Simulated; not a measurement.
# Scatterers in a linear C chain, part 2 of 6

Which defect blocks the current most, and in which spin?

DFT RPBE, plane waves, PAW; relaxation of a chain's period (the session's first sound run).

So far. Step 2 (The relaxed wire): The cell's length comes to 1.287 Å with no moment.

## 3. The wire at its relaxed period

This step: DFT RPBE, plane waves, PAW; channels and complex bands of a perfect chain.

At the relaxed period the Bloch states of the perfect chain are found at each energy: those that move forward count the open channels, and those that decay describe how a disturbance dies away inside the wire itself. An energy step of 0.035 eV is under the 0.039 eV that the program asks for its thermal average at 300 K.

The input, input.yaml:

```yaml
crystal:
  lattice:
    - [7.5, 0.0, 0.0]
    - [0.0, 7.5, 0.0]
    - [0.0, 0.0, 1.2867277183]
  atoms:
    - { symbol: C, position: [0.5, 0.5, 0.0] }
kpoints:
  mp_grid: { grid: [1, 1, 63] }
scf:
  occupations: { method: fermi_dirac, width: 0.05 }
hamiltonian:
  xc: rpbe
output:
  transmission:
    e_range: [-2, 2]
    de: 0.035
    kmesh: [1, 1]
    reduced_basis: true
    leads: [[0, 0]]
```

Started as:

```
$ dft run input.yaml --threads 4 --pin off --max-ram 8192MiB --backend cpu --events-out ev --progress --plain --runs-dir out
```

Numbers of over 12 decimals in the logs are rounded to 6 here.

What it wrote:

```text
[...]
Crystal: 1 atoms, lattice volume = 72.378 Å³
Basis set: ecut = 420 eV, 1405 PW (Γ)
Bands: 6, of which v1, the nominal top of the filled ones, is band 2 counted from 1 (1 counted from 0)
Symmetry: 16 space group operations
[...]
k-points: 32 of 63
[...]
SCF iter   1: F=—  HF=-251.361699 eV  |F-HF|=—  |Δ(HF+E_count)|=         —  Δρ=2.56e-3  dr2=1.70e-3  ethr=1.77e-3  ⟨swp⟩=5.5  Hψ=1633  notcnv=0
[...]
SCF iter   6: F=-251.361294 eV  HF=-251.361294 eV  |F-HF|=5.71e-11  |Δ(HF+E_count)|=   4.34e-9  Δρ=1.67e-7  dr2=1.14e-11  ethr=5.01e-11  ⟨swp⟩=2.8  Hψ=767  notcnv=0
SCF 1 converged in 6 iterations: F = -251.361294 eV  dr2 = 1.14e-11
[...]
transmission: 2 of 12 steps passed
transmission: 4 of 12 steps passed
[...]
transmission: 12 of 12 steps passed
SCF converged after 6 iterations
Free energy (F): -251.361294 eV
[...]
Internal energy: -251.357723 eV  (E = F + TS)
E sigma→0 (E₀):  -251.359508 eV
Entropy (-TS):   -0.003571 eV (-3.571 meV/atom)
Fermi energy:    -3.622392 eV
[...]
--- Band table (eV; the first three rows and the last of 32) ---
[...]
--- Transmission ---
  basis      : 497 plane waves across, 2 finite elements along
  points     : 1, standing for a mesh of 1 x 1
  filling    : by the input's occupations and mesh, since the crystals that have channels conduct as metals do. If one of these is a semiconductor, that mesh has misplaced its level
  energies   : 115 from -2.000000 to 1.990000 eV about the Fermi level, 0.035000 eV apart; the leads are filled to 0.000000 eV, and channels, transmission and decay are at -0.005000 eV
  crystal 0  : C1, at the sites [0, 0], period 1.2867 Å: whole cells are its period
    offset         : up to 0.0000 Å between an atom of the period and one for which it stands
    filled         : 111.2 meV over the level at which it is neutral
    channels       : 2.000000e0 a spin
    conductance    : 2.7549e14 S/m² at 300 K; may be off by some 0.0 % by where its bands' edges are placed, 0.0 % from the distance to neutral
```

Wall time 4 s (4 threads of Arm Neoverse V1, shared host); peak memory 0.33 GiB.

Numbers from this step:

```yaml
energy_at_zero_smearing: -251.3595 eV
channels_at_the_energy_nearest_the_fermi_level_one_spin: 2
conductance_of_the_lead_as_this_run_defines_it: 2.000 G₀
band_gap: 0 eV
```

The open channels of the lead, one spin stays at 2 for energy from -2 to 1.99 eV.

The slowest values at each energy, most degenerate partners merged, listed up to 1.5 1/Å. Table of Im kz of the slowest decaying states by energy, zero at the Fermi level:

| energy (eV) | decay 1 (Å⁻¹) | decay 2 (Å⁻¹) | decay 3 (Å⁻¹) | decay 4 (Å⁻¹) |
| --- | --- | --- | --- | --- |
| -2.000 | 0.842 | 1.25 | 1.45 | 1.50 |
| -1.510 | 0.845 | 1.20 | 1.41 | 1.45 |
| -0.985 | 0.845 | 1.14 | 1.36 | 1.40 |
| -0.495 | 0.842 | 1.08 | 1.31 | 1.36 |
| -0.005 | 0.837 | 1.01 | 1.26 | 1.31 |
| 0.485 | 0.830 | 0.947 | 1.21 | 1.26 |
| 1.010 | 0.819 | 0.869 | 1.15 | 1.20 |
| 1.500 | 0.789 | 0.806 | 1.09 | 1.15 |

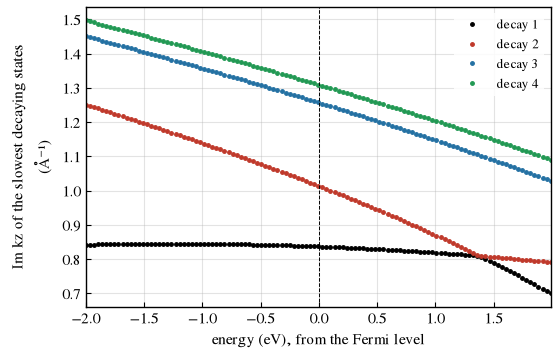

Im kz of the slowest decaying states, plotted against energy.

By hand: the program gives 2.7549 × 10^14 S/m² over the cell's cross-section of 56.25 Å² = 5.625 × 10^-19 m², so one cell conducts 1.550 × 10^-4 S. Divided by G0 = 2e²/h = 7.748 × 10^-5 S this is 2.00 G0, a resistance of 6.45 kΩ.

At the computed energy nearest the Fermi level there are 2 channels a spin, and the thermal average gives 2.00 G₀.

## 4. Relaxation of the scattering region, 18 atoms, spin none, defect HH set into the chain

This step: DFT RPBE, plane waves, PAW; relaxation of a junction in a chain, ends held.

System of this step: linear C chain, HH set into the chain. The cell holds 18 atoms: 16 C and 2 H. Its edges and angles: a = 7.500 Å, b = 7.500 Å, c = 22.057 Å, α = 90.0°, β = 90.0°, γ = 90.0°. Regions: held atoms, 7 atoms (7 C); free atoms, 11 atoms (9 C and 2 H). Vacuum lies along a and b. The structure's axis is c.

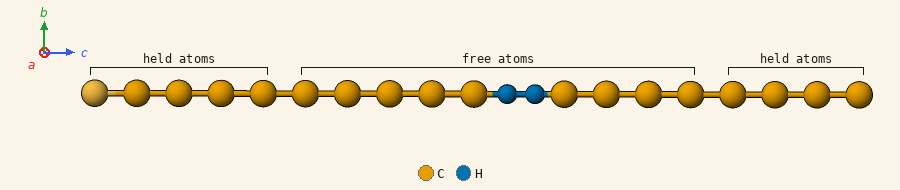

The cell of this step (carbon orange, hydrogen blue). Some periodic images of atoms are drawn too.

11 atoms at the defect are free to relax, while 7 stay where the perfect chain has them, so that the ends still repeat as a lead.

The input, input.yaml:

```yaml
crystal:
  lattice:
    - [7.5, 0.0, 0.0]
    - [0.0, 7.5, 0.0]
    - [0.0, 0.0, 22.0570434934]
  atoms:
    - { symbol: C, position: [0.5, 0.5, 0.0] }
    - { symbol: C, position: [0.5, 0.5, 0.058336364] }
    - { symbol: C, position: [0.5, 0.5, 0.116672728] }
    - { symbol: C, position: [0.5, 0.5, 0.175009092] }
    - { symbol: C, position: [0.5, 0.5, 0.233345456] }
    - { symbol: C, position: [0.5, 0.5, 0.29168182] }
    - { symbol: C, position: [0.5, 0.5, 0.350018184] }
    - { symbol: C, position: [0.5, 0.5, 0.408354548] }
    - { symbol: C, position: [0.5, 0.5, 0.466690912] }
    - { symbol: C, position: [0.5, 0.5, 0.591645452] }
    - { symbol: C, position: [0.5, 0.5, 0.649981816] }
    - { symbol: C, position: [0.5, 0.5, 0.70831818] }
    - { symbol: C, position: [0.5, 0.5, 0.766654544] }
    - { symbol: C, position: [0.5, 0.5, 0.824990908] }
    - { symbol: C, position: [0.5, 0.5, 0.883327272] }
    - { symbol: C, position: [0.5, 0.5, 0.941663636] }
    - { symbol: H, position: [0.5, 0.5, 0.512775964] }
    - { symbol: H, position: [0.5, 0.5, 0.551312407] }
kpoints:
  mp_grid: { grid: [1, 1, 3] }
scf:
  occupations: { method: fermi_dirac, width: 0.05 }
hamiltonian:
  xc: rpbe
relax:
  constraints: [{ sites: [0, 1, 2, 3, 13, 14, 15] }]
  f_tol: 0.03
  max_steps: 40
```

What it wrote:

```text
[...]
Crystal: 18 atoms, lattice volume = 1240.709 Å³
Basis set: ecut = 420 eV, 24257 PW (Γ), exchange–correlation on 108×108×300 points (8 copies of the dense FFT grid, shifted against one another)
Bands: 51, of which v1, the nominal top of the filled ones, is band 33 counted from 1 (32 counted from 0)
Symmetry: 8 space group operations
[...]
k-points: 2 of 3 (time reversal used)
[...]
SCF iter   1: F=—  HF=-4049.444512 eV  |F-HF|=—  |Δ(HF+E_count)|=         —  Δρ=4.52e-3  dr2=3.97e-1  ethr=1.77e-3  ⟨swp⟩=12.5  Hψ=694  notcnv=0  defer=9
[...]
SCF iter   9: F=-4049.365269 eV  HF=-4049.365271 eV  |F-HF|=1.64e-6  |Δ(HF+E_count)|=   4.74e-5  Δρ=2.39e-5  dr2=7.60e-6  ethr=3.41e-8  ⟨swp⟩=4.0  Hψ=308  notcnv=0
SCF 1 converged in 9 iterations: F = -4049.365269 eV  dr2 = 7.60e-6
[...]
relax step   1: F+E_penalty+E_count = -4049.36526918 eV  Δ(F+E_penalty+E_count) = +0.000e0 eV  max|allowed force component| = 1.695e1 eV/Å  Δτ_max = 0.0000 Å  (9 SCF iters, dr2 threshold 2.25e-5 eV, accepted)
[...]
SCF iter   9: F=-4051.383743 eV  HF=-4051.383748 eV  |F-HF|=4.17e-6  |Δ(HF+E_count)|=   2.44e-5  Δρ=4.32e-5  dr2=2.13e-5  ethr=1.52e-7  ⟨swp⟩=3.0  Hψ=325  notcnv=0
SCF 2 converged in 9 iterations: F = -4051.383743 eV  dr2 = 2.13e-5
[...]
relax step   2: F+E_penalty+E_count = -4051.38374346 eV  Δ(F+E_penalty+E_count) = -2.018e0 eV  max|allowed force component| = 1.850e0 eV/Å  Δτ_max = 0.1740 Å  (9 SCF iters, dr2 threshold 1.00e-4 eV, accepted)
SCF iter   1: F=—  HF=-4051.469479 eV  |F-HF|=—  |Δ(HF+E_count)|=         —  Δρ=3.39e-3  dr2=1.31e-1  ethr=7.68e-4  ⟨swp⟩=3.5  Hψ=222  notcnv=0  defer=19
[...]
SCF iter   7: F=-4051.422280 eV  HF=-4051.422284 eV  |F-HF|=3.89e-6  |Δ(HF+E_count)|=   6.44e-5  Δρ=6.63e-5  dr2=2.79e-5  ethr=1.52e-7  ⟨swp⟩=3.0  Hψ=315  notcnv=0
SCF 3 converged in 7 iterations: F = -4051.422280 eV  dr2 = 2.79e-5
[...]
relax step   3: F+E_penalty+E_count = -4051.42227963 eV  Δ(F+E_penalty+E_count) = -3.854e-2 eV  max|allowed force component| = 1.758e0 eV/Å  Δτ_max = 0.0309 Å  (7 SCF iters, dr2 threshold 1.00e-4 eV, accepted)
[...]
relax step   4: F+E_penalty+E_count = -4051.46518795 eV  Δ(F+E_penalty+E_count) = -4.291e-2 eV  max|allowed force component| = 3.707e-1 eV/Å  Δτ_max = 0.0235 Å  (7 SCF iters, dr2 threshold 1.00e-4 eV, accepted)
[...]
relax step   5: F+E_penalty+E_count = -4051.46603083 eV  Δ(F+E_penalty+E_count) = -8.429e-4 eV  max|allowed force component| = 4.388e-2 eV/Å  Δτ_max = 0.0040 Å  (7 SCF iters, dr2 threshold 8.59e-6 eV, accepted)
SCF iter   1: F=—  HF=-4051.466375 eV  |F-HF|=—  |Δ(HF+E_count)|=         —  Δρ=3.87e-5  dr2=1.74e-5  ethr=4.95e-7  ⟨swp⟩=2.0  Hψ=151  notcnv=0  defer=19
[...]
SCF iter   6: F=-4051.466056 eV  HF=-4051.466056 eV  |F-HF|=1.33e-8  |Δ(HF+E_count)|=   9.31e-8  Δρ=2.48e-6  dr2=4.24e-8  ethr=1.52e-10  ⟨swp⟩=4.0  Hψ=328  notcnv=0
SCF 6 converged in 6 iterations: F = -4051.466056 eV  dr2 = 4.24e-8
relax step   6: F+E_penalty+E_count = -4051.46605587 eV  Δ(F+E_penalty+E_count) = -2.504e-5 eV  max|allowed force component| = 7.649e-3 eV/Å  Δτ_max = 0.0010 Å  (6 SCF iters, accepted)
SCF converged after 6 iterations
Free energy (F): -4051.466056 eV
[...]
Internal energy: -4051.466049 eV  (E = F + TS)
E sigma→0 (E₀):  -4051.466052 eV
Entropy (-TS):   -0.000007 eV (-0.000 meV/atom)
Fermi energy:    -3.640984 eV
[...]
--- Forces (eV/Å), atoms counted from 1 ---
  atom   1  C     -0.00000000     0.00000000    -2.89793099
  atom   2  C      0.00000000     0.00000000     3.05073155
  atom   3  C      0.00000000     0.00000000    -3.54891463
  atom   4  C      0.00000000     0.00000000    -0.99062897
  atom   5  C      0.00000000     0.00000000     0.00000143
  atom   6  C      0.00000000     0.00000000    -0.00244347
  atom   7  C     -0.00000000     0.00000000     0.00359141
  atom   8  C      0.00000000     0.00000000     0.00274355
  atom   9  C      0.00000000     0.00000000     0.00325522
  atom  10  C      0.00000000     0.00000000    -0.00603000
  atom  11  C      0.00000000     0.00000000     0.00034070
  atom  12  C      0.00000000     0.00000000     0.00198255
  atom  13  C      0.00000000     0.00000000    -0.00103024
  atom  14  C      0.00000000     0.00000000     4.66280930
  atom  15  C      0.00000000     0.00000000    -3.23408315
  atom  16  C      0.00000000     0.00000000     2.95793699
  atom  17  H     -0.00000000     0.00000000    -0.00764857
  atom  18  H     -0.00000000     0.00000000     0.00533431
  max |Σ_I F_I| component: 1.70e-5 eV/Å
--- Relaxed structure (6 steps of the walk, 6 accepted, 0 SCFs on fresh bases) ---
  F+E_penalty+E_count = -4051.46605587 eV   max|allowed force component| = 7.649e-3 eV/Å
  atoms:
    - { symbol: C, position: [0.5, 0.5, 0.0] }
    - { symbol: C, position: [0.5, 0.5, 0.058336] }
    - { symbol: C, position: [0.5, 0.5, 0.116673] }
    - { symbol: C, position: [0.5, 0.5, 0.175009092] }
    - { symbol: C, position: [0.5, 0.5, 0.230601] }
    - { symbol: C, position: [0.5, 0.5, 0.288777] }
    - { symbol: C, position: [0.5, 0.5, 0.344001] }
    - { symbol: C, position: [0.5, 0.5, 0.402874] }
    - { symbol: C, position: [0.5, 0.5, 0.457336] }
    - { symbol: C, position: [0.5, 0.5, 0.598436] }
    - { symbol: C, position: [0.5, 0.5, 0.652937] }
    - { symbol: C, position: [0.5, 0.5, 0.711727] }
    - { symbol: C, position: [0.5, 0.5, 0.767083] }
    - { symbol: C, position: [0.5, 0.5, 0.824991] }
    - { symbol: C, position: [0.5, 0.5, 0.883327272] }
    - { symbol: C, position: [0.5, 0.5, 0.941663636] }
    - { symbol: H, position: [0.5, 0.5, 0.503450] }
    - { symbol: H, position: [0.5, 0.5, 0.552325] }
```

Elapsed: 17 s, on 4 threads; peak memory 1 GiB.

The steps of the relaxation:

| step | energy less that of the first step (eV) | largest force component (eV/Å) |
| --- | --- | --- |
| 1 | 0.0000 | 16.9507 |
| 2 | -2.0185 | 1.8496 |
| 3 | -2.0570 | 1.7575 |
| 4 | -2.0999 | 0.3707 |
| 5 | -2.1008 | 0.0439 |
| 6 | -2.1008 | 0.0076 |

The run keeps the 8 symmetry operations that it works with, so distortions that break them were not tested.

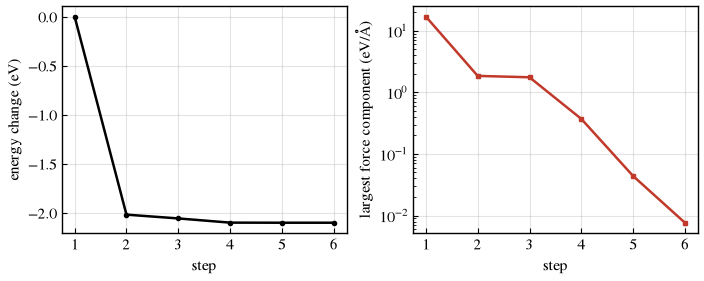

Energy and largest force along the relaxation.

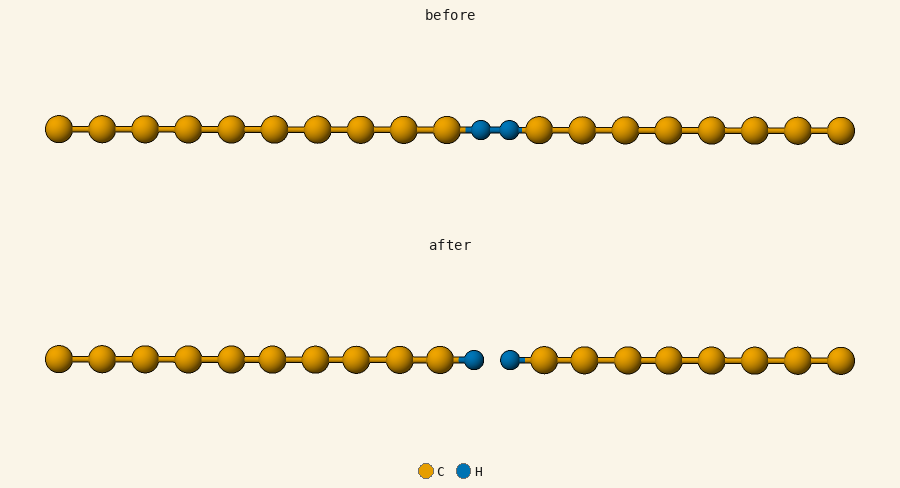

Before and after, at one scale.

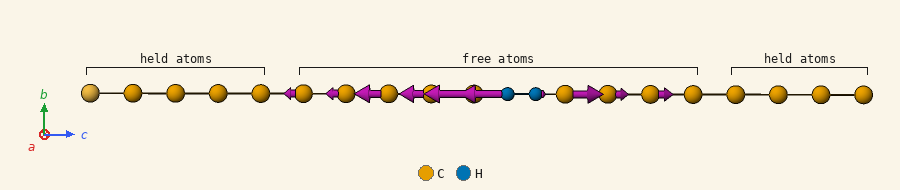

Displacements in the relaxation, exaggerated; the longest in the cell stands for 0.21 Å. Some periodic images of atoms are drawn too.

The atoms that moved most (Å):

```
atom     dx     dy      dz  length
  C9  0.000  0.000  -0.206   0.206
 H17  0.000  0.000  -0.206   0.206
 C10  0.000  0.000   0.150   0.150
  C7  0.000  0.000  -0.133   0.133
  C8  0.000  0.000  -0.121   0.121
 C12  0.000  0.000   0.075   0.075
 C11  0.000  0.000   0.065   0.065
  C6  0.000  0.000  -0.064   0.064
```

Final coordinates:

```cif
data_structure
_symmetry_space_group_name_H-M 'P 1'
_symmetry_Int_Tables_number 1
_cell_length_a 7.5000
_cell_length_b 7.5000
_cell_length_c 22.0570
_cell_angle_alpha 90.000
_cell_angle_beta 90.000
_cell_angle_gamma 90.000
_cell_volume 1240.71
loop_
_atom_site_label
_atom_site_type_symbol
_atom_site_fract_x
_atom_site_fract_y
_atom_site_fract_z
_atom_site_occupancy
C1 C 0.50000 0.50000 0.00000 1
C2 C 0.50000 0.50000 0.05834 1
C3 C 0.50000 0.50000 0.11667 1
C4 C 0.50000 0.50000 0.17501 1
C5 C 0.50000 0.50000 0.23060 1
C6 C 0.50000 0.50000 0.28878 1
C7 C 0.50000 0.50000 0.34400 1
C8 C 0.50000 0.50000 0.40287 1
C9 C 0.50000 0.50000 0.45734 1
C10 C 0.50000 0.50000 0.59844 1
C11 C 0.50000 0.50000 0.65294 1
C12 C 0.50000 0.50000 0.71173 1
C13 C 0.50000 0.50000 0.76708 1
C14 C 0.50000 0.50000 0.82499 1
C15 C 0.50000 0.50000 0.88333 1
C16 C 0.50000 0.50000 0.94166 1
H17 H 0.50000 0.50000 0.50345 1
H18 H 0.50000 0.50000 0.55232 1
```

The largest force component on a free atom ends at 0.008 eV/Å, under the limit of 0.03. The first H ends nearest to C at 1.02 Å.

(Part 2 of 6 ends here.)

[Logs are printed without paths, hosts, clocks, repeated set-up lines and the standing remarks that a program may print on its own settings, such as how far it seeks lower states.]

[Hosts, paths, dates, database ids (printed as entryN), source tags and the programs' standing remarks are cut or masked in the printed files.]
